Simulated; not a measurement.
**Cl$_{3}$H$_{2}$NTi: density, localisation and related maps**

```yaml
atoms:
  - { symbol: Ti, position_ang: [0.0079, -0.0085, 0.0293] }
  - { symbol: N, position_ang: [0.0153, -0.0193, 1.8625] }
  - { symbol: H, position_ang: [-0.7935, -0.2604, 2.4353] }
  - { symbol: H, position_ang: [0.8127, 0.2577, 2.4343] }
  - { symbol: Cl, position_ang: [2.1029, 0.0280, -0.5946] }
  - { symbol: Cl, position_ang: [-1.0514, 1.7890, -0.6659] }
  - { symbol: Cl, position_ang: [-1.0918, -1.7865, -0.6285] }
```

Method: RKS B3LYP-D4/def2-SVP.

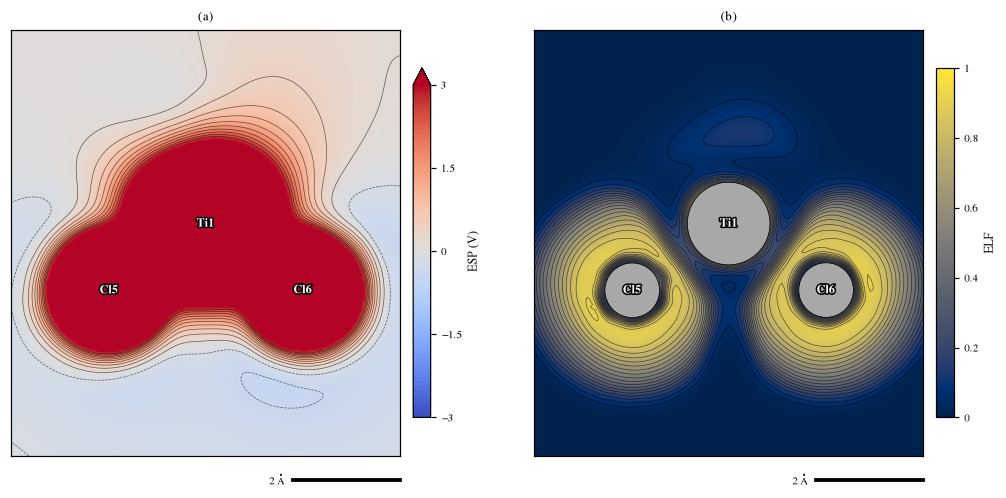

Figure 1. (a) molecular electrostatic potential; (b) electron localisation function on the plane of atoms Cl5, Ti1 and Cl6. Grey discs cover the atomic cores in the ELF map.

**What does the map show?**

Atoms in the plane: Ti and Cl.
Ti–Cl (2.19 Å): the ELF peaks at about 0.85 in the valence shell of Cl, 0.8 Å from its nucleus, and is about 0.40 at the midpoint.
In this plane, outside the dense part of the molecule, the potential is most negative (−0.5 V) near Cl6.

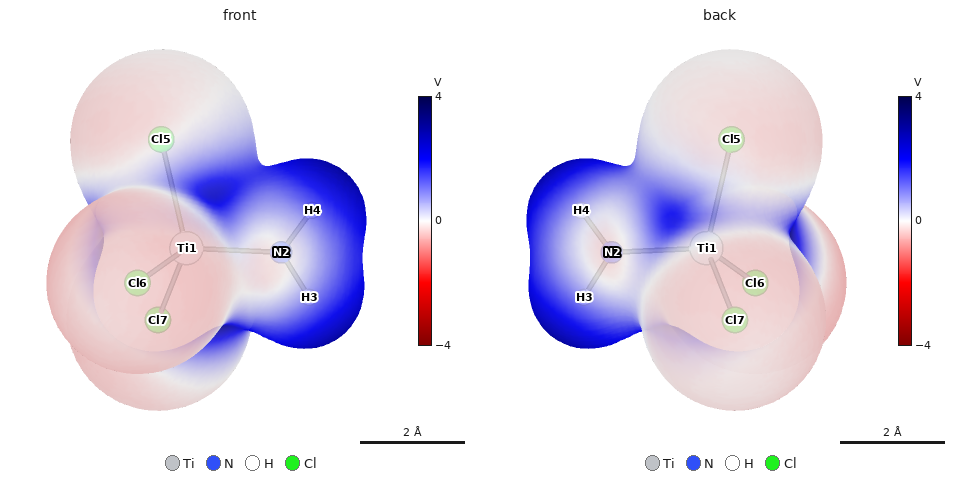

Figure 2. The electrostatic potential painted on the density surface at 0.004 e/bohr³, seen from the front and from behind; red is negative and blue positive.

**Which sites attract a positive test charge, and which a negative one?**

A positive charge is drawn to the negative regions and a negative charge to the positive ones. The most negative region (about −0.5 V) lies over Cl6, the most positive (about +2.9 V) over Ti1, H3 and H4.

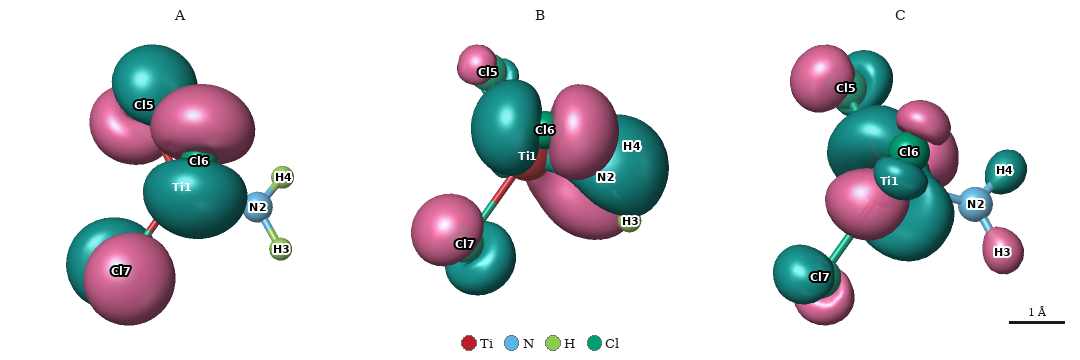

Figure 3. Three frontier orbitals at ±0.1 Å⁻³ᐟ² (teal and pink are the two phases), in no order.

**Which picture is the HOMO−1, the HOMO and the LUMO?**

A is the HOMO−1 (−8.55 eV). Its weight (Hirshfeld) is mainly on Cl6 (about 45 %), Cl7 (about 25 %) and Cl5 (about 20 %); largely a combination of lone pairs on Cl6, Cl7 and Cl5. B is the HOMO (−8.00 eV). Its weight (Hirshfeld) is mainly on N2 (about 45 %), Cl6 (about 25 %), Cl7 (about 10 %) and Ti1 (about 10 %); largely a combination of lone pairs on N2, Cl6 and Cl7. C is the LUMO (−3.28 eV). By Hirshfeld shares it lies mainly on Ti1 (about 75 %), Cl5 (about 10 %) and Cl7 (about 5 %).

**What is the HOMO–LUMO gap?**

4.72 eV between the orbital energies.

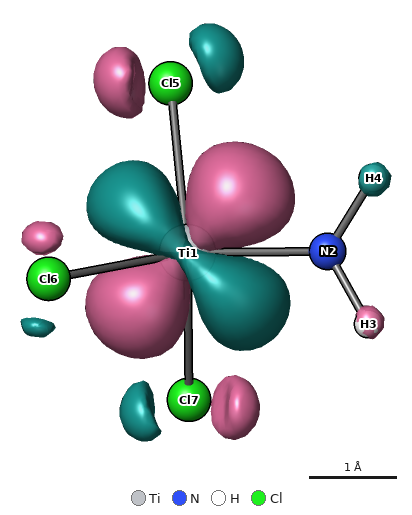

Figure 4. The LUMO at ±0.15 Å⁻³ᐟ² (teal and pink are the two phases), seen at a tilt.

**Describe this orbital and give its energy.**

It lies mainly on Ti1 (about 75 %), Cl5 (about 10 %) and Cl7 (about 5 %). Its energy is −3.28 eV.

Time and hardware: the B3LYP-D4/def2-SVP relaxation behind this (7 atoms in its input) took 31 s of wall time on 2 threads of Arm Neoverse V1, with a peak memory of 0.29 GiB. Command: `dft run input.yaml --threads 2 --pin off --max-ram 3072MiB --backend cpu --events-out ev --progress --plain --runs-dir out`. The host was shared, so the time is rough. The program was a development build.
